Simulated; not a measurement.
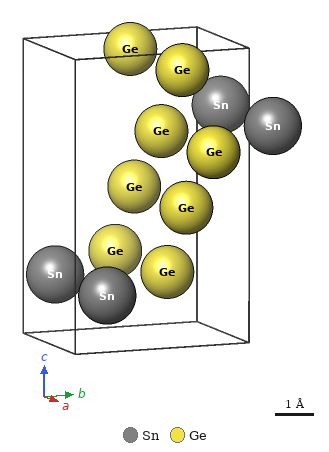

This is the input geometry for a relaxation of crystalline SnGe2 (a generated structure, set up in P1) (coarse preliminary run). A spheres-only model of the cell of the calculation, repeated 2 × 1 × 1 with one cell outlined, seen slightly off an axis.

All numbers below come from DFT PBE, scalar-relativistic, plane waves, PAW.

Input
```yaml
crystal:
  lattice:
    - [-3.7804286435, -0.0005075774, -0.0225030682]
    - [-0.0288441102, -0.0172065686, -4.8847761907]
    - [-0.0010151547, -7.8564747119, -0.0268478095]
  atoms:
    - { symbol: Sn, position: [0.4912741262, -0.0103461911, 0.7715443276] }
    - { symbol: Sn, position: [0.5182062973, 0.0279015611, 0.2356240775] }
    - { symbol: Ge, position: [0.9705373417, 0.5041597811, 0.7358250192] }
    - { symbol: Ge, position: [1.0387459198, 0.5177868972, 0.2619013661] }
    - { symbol: Ge, position: [0.4768626575, 0.4729860951, 0.9803471469] }
    - { symbol: Ge, position: [0.5043736575, 0.4875118567, 0.5147580628] }
basis:
  ecutwfc: 420
kpoints:
  mp_grid: { grid: [6, 4, 4] }
hamiltonian:
  xc: pbe
scf:
  occupations: { method: gaussian, width: 0.2 }
  lower_state_search: "off"
output:
  forces: true
  stress: true
  eigenvalues: true
relax:
  adjacent_minimum: "off"
  f_tol: 0.025
  max_steps: 60
  cell: { stress_tol: 0.25 }
```

Launched with:
```bash
dft run input.yaml --threads 1 --pin off --max-ram 2560MiB --backend cpu --events-out ev --progress --plain --runs-dir out
```

> What does the optimiser find from here?

After 5 accepted moves (6 points after the start) the energy has fallen by 60.1 meV per atom. The largest force component goes from 0.82 to 0.011 eV/Å. The pressure goes from 1.88 to 0.05 GPa. The SCF was repeated once at an unchanged geometry on a basis and grid sized afresh for the cell, which shifted the energy by 0.1 meV per atom at most. Ge3 moves most relative to the cell: 0.30 Å along [2 3 1]. Largest moves by element: Ge 0.30 Å, Sn 0.20 Å. Cell: a 3.780 → 3.800 Å (+0.5 %), b 4.885 → 5.069 Å (+3.8 %), c 7.857 → 7.613 Å (−3.1 %), α 89.6° → 89.7°, γ 89.3° → 90.0°. Volume +1.1 %. Some distances before and after: Sn2–Ge4 2.993 → 3.400 Å, Sn1–Ge5 3.002 → 3.381 Å, Ge4–Ge5 3.078 → 2.746 Å, Sn2–Ge4 (another image) 3.124 → 3.399 Å. Among the angles between lasting bonds that change: Ge5–Ge3–Ge6 174.9° → 156.8°, Ge3–Ge6–Ge4 174.0° → 156.9°, Ge5–Ge3–Ge6 172.9° → 156.8°. Within 0.06 Å the space group is P1 at the start and P-4m2 at the end; at a tighter tolerance it can be lower. Cost: 7.5 min on 1 thread of Intel(R) Xeon(R) Processor @ 2.50GHz (Skylake/Cascade Lake), on a shared host, peak memory 0.59 GiB.

The structure at the end:

```
CELL_PARAMETERS angstrom
-3.80047 0.00025 -0.00076
0.00019 -0.01072 -5.06864
0.00062 -7.61264 -0.01829
ATOMIC_POSITIONS crystal
Sn 0.50017 0.99918 0.75035
Sn 0.50012 0.99898 0.25090
Ge 0.99999 0.55475 0.74965
Ge 0.99994 0.55511 0.24946
Ge 0.49999 0.44555 0.99986
Ge 0.49979 0.44644 0.49977
```

The end point in the same view:

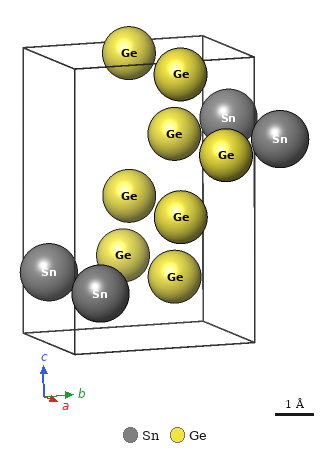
